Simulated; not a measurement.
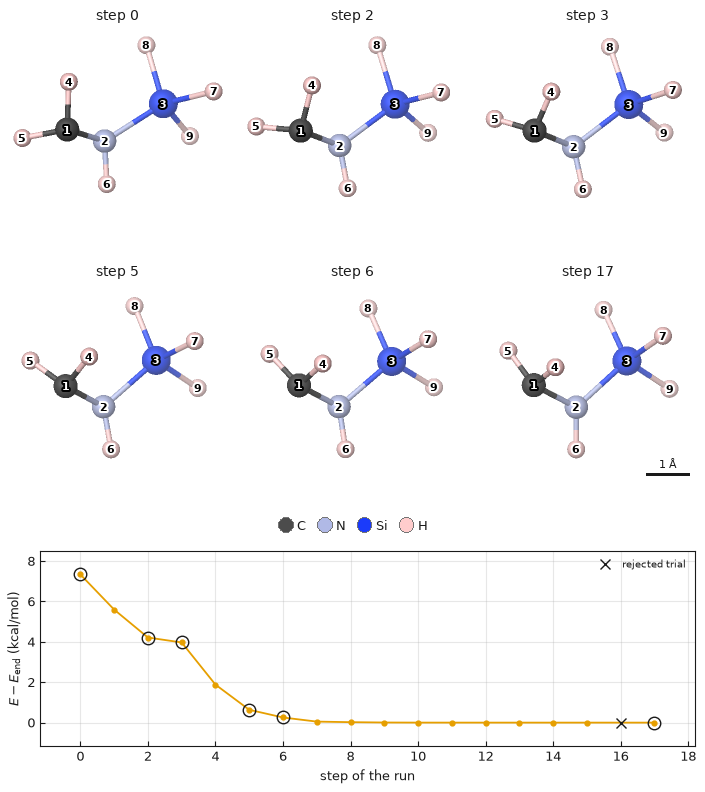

Frames of a relaxation of CH₆NSi (charge −1), marked on the history of the run. A ball-and-stick model, seen at a tilt.

Level of theory: RKS PBE0-D4/def2-TZVPD.

The input:
```yaml
crystal:
  periodic: [false, false, false]
  atoms:
    - {symbol: C, position_ang: [-0.411650, 0.997340, -1.291850]}
    - {symbol: N, position_ang: [-0.233390, 0.622420, 0.144700]}
    - {symbol: Si, position_ang: [0.507910, -0.773290, 0.717290]}
    - {symbol: H, position_ang: [-0.543220, 0.018610, -1.825880]}
    - {symbol: H, position_ang: [-1.440690, 1.468780, -1.319330]}
    - {symbol: H, position_ang: [-0.055090, 1.468800, 0.675760]}
    - {symbol: H, position_ang: [1.891580, -1.243460, 0.334510]}
    - {symbol: H, position_ang: [-0.322350, -1.954110, 0.370060]}
    - {symbol: H, position_ang: [0.606900, -0.605100, 2.194750]}
basis:
  gaussian: {orbitals: def2-TZVPD}
total_charge: -1
hamiltonian: {xc: pbe0, dispersion: d4}
relax: {f_tol: 0.005, max_steps: 200}
```

Run as
```bash
dft run in.yaml --threads 2 --pin off --events-out ev --progress --plain --max-ram 4352MiB
```

> Describe the path.

The largest move after the best rigid fit is that of H5, 1.11 Å. Largest moves by element: H 1.11 Å, N 0.24 Å, C 0.21 Å, Si 0.16 Å. Some distances before and after: Si3–H9 1.490 → 1.526 Å, C1–H5 1.132 → 1.103 Å, C1–N2 1.495 → 1.473 Å, C1–H4 1.123 → 1.104 Å. Bond angles that change, for instance: N2–Si3–H7 125.2° → 114.9°, C1–N2–H6 108.3° → 118.2°, C1–N2–Si3 126.0° → 116.7°. Over 16 accepted moves (17 points after the start) the energy falls by 7.34 kcal/mol. The largest force component goes from 0.67 to 0.003 eV/Å. The line search rejected the trial step at point 16 of the run, counted from 0. The forces were under the threshold at step 11 (counted from 0), but the run went on from there. The run took 72 s on 2 threads of Arm Neoverse V1 (shared host). From step 0 to 2: H5 moves most (0.28 Å), energy −3.12 kcal/mol. From step 2 to 3: H atoms move most (0.19 Å), energy −0.25 kcal/mol. From step 3 to 5: H5 moves most (0.36 Å), energy −3.33 kcal/mol. From step 5 to 6: H4 moves most (0.19 Å), energy −0.38 kcal/mol. From step 6 to 17: H6 moves most (0.15 Å), energy −0.25 kcal/mol.

```csv
step,"E − E(0), kcal/mol","largest force component, eV/Å",note
0,0.00,0.6682,
1,-1.74,0.3576,
2,-3.12,0.4637,
3,-3.37,1.3940,
4,-5.45,0.5926,
5,-6.70,0.2227,
6,-7.08,0.2733,
7,-7.29,0.2604,
8,-7.31,0.2008,
9,-7.33,0.0309,
10,-7.34,0.0076,
11,-7.34,0.0036,
12,-7.34,0.0085,
13,-7.34,0.0077,
14,-7.34,0.0080,
15,-7.34,0.0055,
16,-7.34,0.0022,rejected
17,-7.34,0.0030,
```
